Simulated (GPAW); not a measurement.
# Molecular dynamics, with input and output: ZnHBr

The run: molecular dynamics of ZnHBr, SMILES [ZnH][Br]. Method and program: RPBE/sz(dzp), RKS, dispersion D4, scalar-relativistic datasets (GPAW 26.7.0).

The geometry comes from this level: PBE0-D4/def2-TZVP.

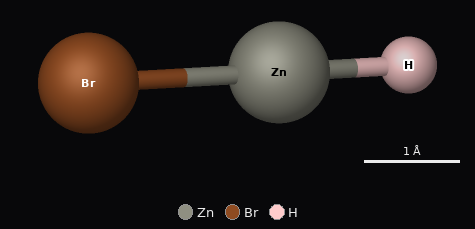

*The input geometry (ball-and-stick view, seen at a tilt). Sticks mark near contacts.*

Bond lengths as drawn: Br–Zn 2.24 Å and H–Zn 1.52 Å.

**The input (calc.py)**
```python
import numpy as np
from ase import Atoms, units
from ase.calculators.mixing import SumCalculator
from ase.md.velocitydistribution import MaxwellBoltzmannDistribution, Stationary, ZeroRotation
from ase.md.verlet import VelocityVerlet
from dftd4.ase import DFTD4
from gpaw import GPAW
from gpaw.utilities.adjust_cell import adjust_cell

# Atomic positions
molecule = Atoms(['Zn', 'Br', 'H'],
    positions=[[ -0.193800,  -0.111300,  -0.118200],
               [  1.589400,   0.729900,   0.948500],
               [ -1.406500,  -0.683300,  -0.843500]])
adjust_cell(molecule, 5.0, h=0.22)

# Calculator
calculator = GPAW(mode='lcao',
                  basis='sz(dzp)',
                  h=0.22,
                  xc='RPBE',
                  occupations={'name': 'fermi-dirac', 'width': 0.02},
                  maxiter=100,
                  symmetry='off',
                  txt='BrHZn.txt')
molecule.calc = SumCalculator([DFTD4(method='RPBE'), calculator])

rng = np.random.default_rng(653)
MaxwellBoltzmannDistribution(molecule, temperature_K=300, rng=rng)
Stationary(molecule)
ZeroRotation(molecule)
dyn = VelocityVerlet(molecule, timestep=0.25 * units.fs, trajectory='md.traj', logfile='-')
dyn.run(50)
```

Launched with:
```bash
python calc.py > calc.log
```

**Log**
```
DeprecationWarning: Use thermalize_momenta
Time[ps]      Etot[eV]     Epot[eV]     Ekin[eV]    T[K]
0.0000          -3.8280      -3.9678       0.1397   360.4
0.0003          -3.8280      -3.9729       0.1449   373.6
0.0005          -3.8280      -3.9764       0.1484   382.6
0.0007          -3.8280      -3.9782       0.1502   387.2
0.0010          -3.8280      -3.9782       0.1502   387.4
0.0013          -3.8280      -3.9766       0.1487   383.4
0.0015          -3.8280      -3.9735       0.1456   375.4
0.0018          -3.8279      -3.9692       0.1413   364.4
0.0020          -3.8279      -3.9641       0.1362   351.3
0.0022          -3.8279      -3.9584       0.1305   336.6
0.0025          -3.8279      -3.9521       0.1242   320.3
0.0028          -3.8278      -3.9453       0.1175   302.9
0.0030          -3.8278      -3.9383       0.1105   284.9
0.0032          -3.8278      -3.9312       0.1034   266.6
0.0035          -3.8278      -3.9239       0.0961   247.7
0.0037          -3.8278      -3.9164       0.0885   228.3
0.0040          -3.8278      -3.9087       0.0808   208.5
0.0043          -3.8278      -3.9010       0.0732   188.7
0.0045          -3.8278      -3.8935       0.0657   169.4
0.0047          -3.8278      -3.8863       0.0585   150.9
0.0050          -3.8278      -3.8796       0.0518   133.6
0.0052          -3.8277      -3.8735       0.0458   118.0
0.0055          -3.8277      -3.8682       0.0405   104.3
0.0057          -3.8277      -3.8637       0.0360    92.9
0.0060          -3.8277      -3.8602       0.0325    83.7
0.0063          -3.8277      -3.8576       0.0299    77.0
0.0065          -3.8277      -3.8559       0.0282    72.7
0.0067          -3.8277      -3.8552       0.0275    70.9
0.0070          -3.8277      -3.8554       0.0277    71.4
0.0072          -3.8277      -3.8565       0.0288    74.3
0.0075          -3.8277      -3.8586       0.0309    79.6
0.0077          -3.8277      -3.8615       0.0338    87.2
0.0080          -3.8277      -3.8654       0.0377    97.1
0.0082          -3.8277      -3.8701       0.0424   109.4
0.0085          -3.8277      -3.8757       0.0480   123.9
0.0087          -3.8277      -3.8822       0.0545   140.5
0.0090          -3.8277      -3.8894       0.0617   159.2
0.0092          -3.8277      -3.8973       0.0697   179.6
0.0095          -3.8277      -3.9058       0.0781   201.3
0.0097          -3.8277      -3.9144       0.0867   223.6
0.0100          -3.8277      -3.9232       0.0955   246.2
0.0102          -3.8277      -3.9318       0.1041   268.5
0.0105          -3.8277      -3.9402       0.1125   290.2
0.0107          -3.8277      -3.9483       0.1205   310.9
0.0110          -3.8277      -3.9558       0.1281   330.2
0.0112          -3.8277      -3.9627       0.1351   348.3
0.0115          -3.8277      -3.9692       0.1415   365.0
0.0118          -3.8277      -3.9751       0.1474   380.2
0.0120          -3.8277      -3.9803       0.1526   393.5
0.0122          -3.8277      -3.9846       0.1568   404.4
0.0125          -3.8277      -3.9876       0.1599   412.3
```

**Trajectory as extended XYZ (Å, eV, eV/Å), 51 frames, from step=0 to step=50**
```
3
Properties=species:S:1:pos:R:3:forces:R:3 step=0 time_fs=0.0 energy=-3.96777 temperature=360.4
Zn    6.3148    5.5854    5.9893   -0.7944  -0.3600  -0.4538
Br    8.0980    6.4266    7.0560    1.2225   0.5900   0.7542
H     5.1021    5.0134    5.2640   -0.4339  -0.2160  -0.3093
3
Properties=species:S:1:pos:R:3:forces:R:3 step=1 time_fs=0.2 energy=-3.97292 temperature=373.6
Zn    6.3149    5.5856    5.9896   -0.9106  -0.4181  -0.5289
Br    8.0979    6.4265    7.0559    1.2284   0.5946   0.7608
H     5.0972    5.0071    5.2541   -0.3157  -0.1498  -0.2371
3
Properties=species:S:1:pos:R:3:forces:R:3 step=2 time_fs=0.5 energy=-3.97640 temperature=382.6
Zn    6.3151    5.5857    5.9898   -1.0221  -0.4746  -0.6024
Br    8.0978    6.4265    7.0558    1.2344   0.5991   0.7674
H     5.0921    5.0007    5.2441   -0.2030  -0.0893  -0.1585
3
Properties=species:S:1:pos:R:3:forces:R:3 step=3 time_fs=0.8 energy=-3.97819 temperature=387.2
Zn    6.3152    5.5859    5.9901   -1.1292  -0.5295  -0.6741
Br    8.0978    6.4264    7.0557    1.2405   0.6036   0.7739
H     5.0870    4.9943    5.2339   -0.0968  -0.0307  -0.0755
3
Properties=species:S:1:pos:R:3:forces:R:3 step=4 time_fs=1.0 energy=-3.97825 temperature=387.4
Zn    6.3153    5.5861    5.9904   -1.2308  -0.5822  -0.7433
Br    8.0977    6.4264    7.0556    1.2464   0.6080   0.7801
H     5.0818    4.9879    5.2238   -0.0016   0.0246   0.0034
3
Properties=species:S:1:pos:R:3:forces:R:3 step=5 time_fs=1.2 energy=-3.97664 temperature=383.4
Zn    6.3154    5.5862    5.9906   -1.3267  -0.6328  -0.8100
Br    8.0977    6.4263    7.0556    1.2522   0.6122   0.7862
H     5.0765    4.9814    5.2136    0.0866   0.0785   0.0887
3
Properties=species:S:1:pos:R:3:forces:R:3 step=6 time_fs=1.5 energy=-3.97351 temperature=375.4
Zn    6.3155    5.5864    5.9909   -1.4169  -0.6810  -0.8738
Br    8.0977    6.4263    7.0555    1.2577   0.6163   0.7921
H     5.0714    4.9751    5.2035    0.1602   0.1254   0.1616
3
Properties=species:S:1:pos:R:3:forces:R:3 step=7 time_fs=1.8 energy=-3.96922 temperature=364.4
Zn    6.3156    5.5865    5.9911   -1.5010  -0.7266  -0.9345
Br    8.0977    6.4262    7.0554    1.2629   0.6202   0.7979
H     5.0663    4.9688    5.1935    0.2312   0.1589   0.2072
3
Properties=species:S:1:pos:R:3:forces:R:3 step=8 time_fs=2.0 energy=-3.96410 temperature=351.3
Zn    6.3157    5.5867    5.9913   -1.5792  -0.7696  -0.9920
Br    8.0977    6.4262    7.0554    1.2678   0.6239   0.8034
H     5.0613    4.9625    5.1836    0.2949   0.1813   0.2400
3
Properties=species:S:1:pos:R:3:forces:R:3 step=9 time_fs=2.2 energy=-3.95842 temperature=336.6
Zn    6.3158    5.5868    5.9915   -1.6518  -0.8100  -1.0463
Br    8.0977    6.4262    7.0553    1.2723   0.6274   0.8085
H     5.0566    4.9564    5.1738    0.3606   0.2049   0.2721
3
Properties=species:S:1:pos:R:3:forces:R:3 step=10 time_fs=2.5 energy=-3.95210 temperature=320.3
Zn    6.3158    5.5869    5.9917   -1.7189  -0.8480  -1.0976
Br    8.0977    6.4262    7.0553    1.2764   0.6306   0.8133
H     5.0520    4.9505    5.1642    0.4199   0.2337   0.3111
3
Properties=species:S:1:pos:R:3:forces:R:3 step=11 time_fs=2.8 energy=-3.94530 temperature=302.9
Zn    6.3158    5.5870    5.9919   -1.7807  -0.8836  -1.1459
Br    8.0977    6.4261    7.0552    1.2800   0.6336   0.8176
H     5.0477    4.9446    5.1548    0.4638   0.2584   0.3336
3
Properties=species:S:1:pos:R:3:forces:R:3 step=12 time_fs=3.0 energy=-3.93834 temperature=284.9
Zn    6.3159    5.5872    5.9921   -1.8372  -0.9166  -1.1910
Br    8.0978    6.4261    7.0552    1.2832   0.6363   0.8216
H     5.0437    4.9389    5.1456    0.5047   0.2716   0.3606
3
Properties=species:S:1:pos:R:3:forces:R:3 step=13 time_fs=3.2 energy=-3.93121 temperature=266.6
Zn    6.3159    5.5873    5.9923   -1.8884  -0.9473  -1.2331
Br    8.0978    6.4261    7.0552    1.2859   0.6387   0.8253
H     5.0400    4.9334    5.1366    0.5444   0.2851   0.3896
3
Properties=species:S:1:pos:R:3:forces:R:3 step=14 time_fs=3.5 energy=-3.92391 temperature=247.7
Zn    6.3158    5.5873    5.9925   -1.9348  -0.9757  -1.2723
Br    8.0979    6.4261    7.0552    1.2882   0.6409   0.8287
H     5.0366    4.9280    5.1279    0.5841   0.3035   0.4395
3
Properties=species:S:1:pos:R:3:forces:R:3 step=15 time_fs=3.8 energy=-3.91636 temperature=228.3
Zn    6.3158    5.5874    5.9926   -1.9764  -1.0018  -1.3087
Br    8.0980    6.4261    7.0551    1.2900   0.6428   0.8318
H     5.0336    4.9229    5.1194    0.6265   0.3280   0.4903
3
Properties=species:S:1:pos:R:3:forces:R:3 step=16 time_fs=4.0 energy=-3.90865 temperature=208.5
Zn    6.3157    5.5875    5.9928   -2.0134  -1.0257  -1.3422
Br    8.0980    6.4261    7.0551    1.2913   0.6444   0.8345
H     5.0309    4.9179    5.1112    0.6681   0.3557   0.5389
3
Properties=species:S:1:pos:R:3:forces:R:3 step=17 time_fs=4.2 energy=-3.90098 temperature=188.7
Zn    6.3157    5.5876    5.9929   -2.0457  -1.0473  -1.3727
Br    8.0981    6.4261    7.0551    1.2921   0.6458   0.8369
H     5.0286    4.9131    5.1033    0.7009   0.3789   0.5796
3
Properties=species:S:1:pos:R:3:forces:R:3 step=18 time_fs=4.5 energy=-3.89347 temperature=169.4
Zn    6.3156    5.5876    5.9930   -2.0736  -1.0668  -1.4003
Br    8.0982    6.4261    7.0551    1.2922   0.6469   0.8389
H     5.0268    4.9086    5.0958    0.7321   0.4047   0.6189
3
Properties=species:S:1:pos:R:3:forces:R:3 step=19 time_fs=4.8 energy=-3.88628 temperature=150.9
Zn    6.3155    5.5877    5.9931   -2.0971  -1.0840  -1.4250
Br    8.0983    6.4262    7.0551    1.2917   0.6477   0.8404
H     5.0254    4.9043    5.0886    0.7582   0.4259   0.6517
3
Properties=species:S:1:pos:R:3:forces:R:3 step=20 time_fs=5.0 energy=-3.87958 temperature=133.6
Zn    6.3153    5.5877    5.9932   -2.1109  -1.0968  -1.4442
Br    8.0984    6.4262    7.0552    1.2897   0.6478   0.8411
H     5.0244    4.9003    5.0818    0.7810   0.4443   0.6744
3
Properties=species:S:1:pos:R:3:forces:R:3 step=21 time_fs=5.2 energy=-3.87352 temperature=118.0
Zn    6.3152    5.5877    5.9933   -2.1279  -1.1107  -1.4643
Br    8.0986    6.4262    7.0552    1.2883   0.6481   0.8421
H     5.0239    4.8965    5.0755    0.8012   0.4637   0.6901
3
Properties=species:S:1:pos:R:3:forces:R:3 step=22 time_fs=5.5 energy=-3.86820 temperature=104.3
Zn    6.3150    5.5877    5.9933   -2.1396  -1.1219  -1.4811
Br    8.0987    6.4262    7.0552    1.2861   0.6480   0.8425
H     5.0239    4.8930    5.0695    0.8155   0.4833   0.6958
3
Properties=species:S:1:pos:R:3:forces:R:3 step=23 time_fs=5.8 energy=-3.86373 temperature=92.9
Zn    6.3148    5.5877    5.9934   -2.1476  -1.1313  -1.4953
Br    8.0989    6.4263    7.0553    1.2832   0.6476   0.8425
H     5.0244    4.8898    5.0640    0.8260   0.4997   0.6941
3
Properties=species:S:1:pos:R:3:forces:R:3 step=24 time_fs=6.0 energy=-3.86019 temperature=83.7
Zn    6.3146    5.5877    5.9934   -2.1519  -1.1388  -1.5070
Br    8.0990    6.4263    7.0553    1.2797   0.6469   0.8421
H     5.0254    4.8869    5.0589    0.8326   0.5134   0.6905
3
Properties=species:S:1:pos:R:3:forces:R:3 step=25 time_fs=6.2 energy=-3.85759 temperature=77.0
Zn    6.3144    5.5877    5.9934   -2.1527  -1.1444  -1.5164
Br    8.0992    6.4264    7.0553    1.2756   0.6459   0.8413
H     5.0269    4.8843    5.0541    0.8353   0.5256   0.6884
3
Properties=species:S:1:pos:R:3:forces:R:3 step=26 time_fs=6.5 energy=-3.85593 temperature=72.7
Zn    6.3141    5.5877    5.9934   -2.1501  -1.1482  -1.5233
Br    8.0993    6.4264    7.0554    1.2708   0.6445   0.8402
H     5.0288    4.8820    5.0498    0.8336   0.5363   0.6873
3
Properties=species:S:1:pos:R:3:forces:R:3 step=27 time_fs=6.8 energy=-3.85521 temperature=70.9
Zn    6.3138    5.5877    5.9934   -2.1394  -1.1509  -1.5302
Br    8.0995    6.4265    7.0555    1.2693   0.6449   0.8412
H     5.0313    4.8800    5.0460    0.8276   0.5447   0.6873
3
Properties=species:S:1:pos:R:3:forces:R:3 step=28 time_fs=7.0 energy=-3.85541 temperature=71.4
Zn    6.3136    5.5876    5.9934   -2.1344  -1.1506  -1.5307
Br    8.0997    6.4266    7.0555    1.2598   0.6412   0.8371
H     5.0343    4.8784    5.0425    0.8201   0.5505   0.6885
3
Properties=species:S:1:pos:R:3:forces:R:3 step=29 time_fs=7.2 energy=-3.85654 temperature=74.3
Zn    6.3132    5.5875    5.9934   -2.1228  -1.1519  -1.5356
Br    8.0999    6.4266    7.0556    1.2558   0.6403   0.8367
H     5.0377    4.8771    5.0394    0.8113   0.5531   0.6905
3
Properties=species:S:1:pos:R:3:forces:R:3 step=30 time_fs=7.5 energy=-3.85857 temperature=79.6
Zn    6.3129    5.5875    5.9933   -2.1103  -1.1495  -1.5343
Br    8.1001    6.4267    7.0557    1.2483   0.6376   0.8339
H     5.0417    4.8761    5.0368    0.8040   0.5543   0.6941
3
Properties=species:S:1:pos:R:3:forces:R:3 step=31 time_fs=7.8 energy=-3.86152 temperature=87.2
Zn    6.3126    5.5874    5.9933   -2.0932  -1.1455  -1.5313
Br    8.1004    6.4268    7.0558    1.2406   0.6349   0.8312
H     5.0461    4.8754    5.0345    0.7985   0.5519   0.6951
3
Properties=species:S:1:pos:R:3:forces:R:3 step=32 time_fs=8.0 energy=-3.86537 temperature=97.1
Zn    6.3122    5.5873    5.9932   -2.0640  -1.1328  -1.5158
Br    8.1006    6.4269    7.0559    1.2288   0.6300   0.8256
H     5.0510    4.8751    5.0327    0.7927   0.5453   0.6921
3
Properties=species:S:1:pos:R:3:forces:R:3 step=33 time_fs=8.2 energy=-3.87013 temperature=109.4
Zn    6.3118    5.5872    5.9931   -2.0387  -1.1244  -1.5070
Br    8.1008    6.4269    7.0560    1.2202   0.6268   0.8223
H     5.0563    4.8751    5.0313    0.7869   0.5374   0.6880
3
Properties=species:S:1:pos:R:3:forces:R:3 step=34 time_fs=8.5 energy=-3.87575 temperature=123.9
Zn    6.3114    5.5871    5.9930   -2.0086  -1.1129  -1.4942
Br    8.1011    6.4270    7.0561    1.2101   0.6230   0.8182
H     5.0622    4.8754    5.0303    0.7796   0.5288   0.6804
3
Properties=species:S:1:pos:R:3:forces:R:3 step=35 time_fs=8.8 energy=-3.88219 temperature=140.5
Zn    6.3110    5.5870    5.9929   -1.9751  -1.0996  -1.4789
Br    8.1013    6.4271    7.0562    1.1996   0.6189   0.8138
H     5.0685    4.8761    5.0297    0.7706   0.5194   0.6689
3
Properties=species:S:1:pos:R:3:forces:R:3 step=36 time_fs=9.0 energy=-3.88942 temperature=159.2
Zn    6.3105    5.5868    5.9927   -1.9379  -1.0842  -1.4609
Br    8.1016    6.4272    7.0563    1.1886   0.6146   0.8091
H     5.0753    4.8770    5.0295    0.7605   0.5092   0.6531
3
Properties=species:S:1:pos:R:3:forces:R:3 step=37 time_fs=9.2 energy=-3.89734 temperature=179.6
Zn    6.3101    5.5867    5.9926   -1.8966  -1.0665  -1.4398
Br    8.1019    6.4273    7.0564    1.1770   0.6100   0.8041
H     5.0825    4.8783    5.0297    0.7394   0.4934   0.6326
3
Properties=species:S:1:pos:R:3:forces:R:3 step=38 time_fs=9.5 energy=-3.90576 temperature=201.3
Zn    6.3096    5.5865    5.9924   -1.8463  -1.0435  -1.4114
Br    8.1022    6.4275    7.0565    1.1630   0.6044   0.7977
H     5.0902    4.8799    5.0303    0.6976   0.4704   0.6086
3
Properties=species:S:1:pos:R:3:forces:R:3 step=39 time_fs=9.8 energy=-3.91443 temperature=223.6
Zn    6.3091    5.5864    5.9922   -1.7968  -1.0210  -1.3839
Br    8.1025    6.4276    7.0567    1.1503   0.5993   0.7922
H     5.0983    4.8817    5.0313    0.6465   0.4479   0.5857
3
Properties=species:S:1:pos:R:3:forces:R:3 step=40 time_fs=10.0 energy=-3.92317 temperature=246.2
Zn    6.3086    5.5862    5.9921   -1.7426  -0.9958  -1.3527
Br    8.1028    6.4277    7.0568    1.1369   0.5940   0.7863
H     5.1067    4.8838    5.0326    0.5861   0.4223   0.5607
3
Properties=species:S:1:pos:R:3:forces:R:3 step=41 time_fs=10.2 energy=-3.93182 temperature=268.5
Zn    6.3081    5.5860    5.9919   -1.6843  -0.9681  -1.3181
Br    8.1031    6.4278    7.0570    1.1230   0.5884   0.7802
H     5.1155    4.8862    5.0342    0.5275   0.3938   0.5314
3
Properties=species:S:1:pos:R:3:forces:R:3 step=42 time_fs=10.5 energy=-3.94024 temperature=290.2
Zn    6.3075    5.5858    5.9917   -1.6218  -0.9379  -1.2800
Br    8.1034    6.4280    7.0571    1.1087   0.5826   0.7740
H     5.1247    4.8888    5.0362    0.4642   0.3663   0.4948
3
Properties=species:S:1:pos:R:3:forces:R:3 step=43 time_fs=10.8 energy=-3.94827 temperature=310.9
Zn    6.3070    5.5856    5.9914   -1.5550  -0.9050  -1.2383
Br    8.1037    6.4281    7.0573    1.0939   0.5767   0.7674
H     5.1341    4.8916    5.0384    0.3996   0.3382   0.4595
3
Properties=species:S:1:pos:R:3:forces:R:3 step=44 time_fs=11.0 energy=-3.95578 temperature=330.2
Zn    6.3064    5.5854    5.9912   -1.4840  -0.8694  -1.1930
Br    8.1041    6.4282    7.0575    1.0788   0.5705   0.7607
H     5.1438    4.8946    5.0409    0.3318   0.3030   0.4216
3
Properties=species:S:1:pos:R:3:forces:R:3 step=45 time_fs=11.2 energy=-3.96275 temperature=348.3
Zn    6.3058    5.5852    5.9910   -1.4087  -0.8311  -1.1440
Br    8.1044    6.4284    7.0576    1.0632   0.5642   0.7537
H     5.1536    4.8978    5.0437    0.2911   0.2651   0.3926
3
Properties=species:S:1:pos:R:3:forces:R:3 step=46 time_fs=11.5 energy=-3.96925 temperature=365.0
Zn    6.3052    5.5850    5.9907   -1.3291  -0.7901  -1.0911
Br    8.1048    6.4285    7.0578    1.0472   0.5578   0.7464
H     5.1636    4.9011    5.0467    0.2440   0.2191   0.3523
3
Properties=species:S:1:pos:R:3:forces:R:3 step=47 time_fs=11.8 energy=-3.97512 temperature=380.2
Zn    6.3046    5.5848    5.9904   -1.2453  -0.7464  -1.0343
Br    8.1051    6.4287    7.0580    1.0310   0.5511   0.7389
H     5.1738    4.9046    5.0499    0.2070   0.1750   0.3072
3
Properties=species:S:1:pos:R:3:forces:R:3 step=48 time_fs=12.0 energy=-3.98029 temperature=393.5
Zn    6.3040    5.5845    5.9902   -1.1572  -0.6999  -0.9735
Br    8.1055    6.4288    7.0582    1.0144   0.5443   0.7313
H     5.1841    4.9082    5.0533    0.1560   0.1276   0.2619
3
Properties=species:S:1:pos:R:3:forces:R:3 step=49 time_fs=12.2 energy=-3.98456 temperature=404.4
Zn    6.3033    5.5843    5.9899   -1.0647  -0.6505  -0.9085
Br    8.1059    6.4290    7.0584    0.9976   0.5374   0.7236
H     5.1945    4.9119    5.0569    0.0892   0.0850   0.2107
3
Properties=species:S:1:pos:R:3:forces:R:3 step=50 time_fs=12.5 energy=-3.98761 temperature=412.3
Zn    6.3027    5.5840    5.9896   -0.9677  -0.5982  -0.8392
Br    8.1063    6.4291    7.0586    0.9807   0.5304   0.7158
H     5.2050    4.9156    5.0606    0.0042   0.0401   0.1534
```

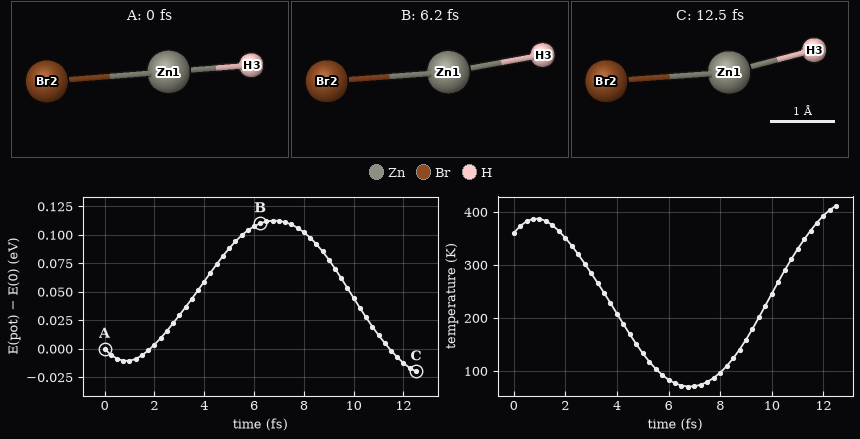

*Frames of the molecular dynamics (ball-and-stick, seen at an oblique angle) above the curves, on which the letters mark them.*

The trajectory kept here has 51 frames over 12.5 fs. The temperature starts at 360 K, ranges from 71 to 412 K and averages 212 K over the second half. The potential energy ends 0.020 eV below its first value. After an unweighted best fit of the last frame on the first, the root-mean-square displacement is 0.08 Å.

**Results in brief**

| quantity | value |
| --- | --- |
| outcome | finished |
| mean temperature over the second half | 212 K |
| trajectory | 51 frames kept, 12.5 fs |
| basis functions (step not recorded) | 14 |
| hardware | 1 thread of Arm Neoverse V1, 24 GiB of memory available, shared host |
| wall time | 1.7 min |
| peak memory | 0.45 GiB |

**Notes**

On so coarse a grid the energy depends on the position of the molecule, which gives spurious forces. So short a trajectory is not equilibrated.
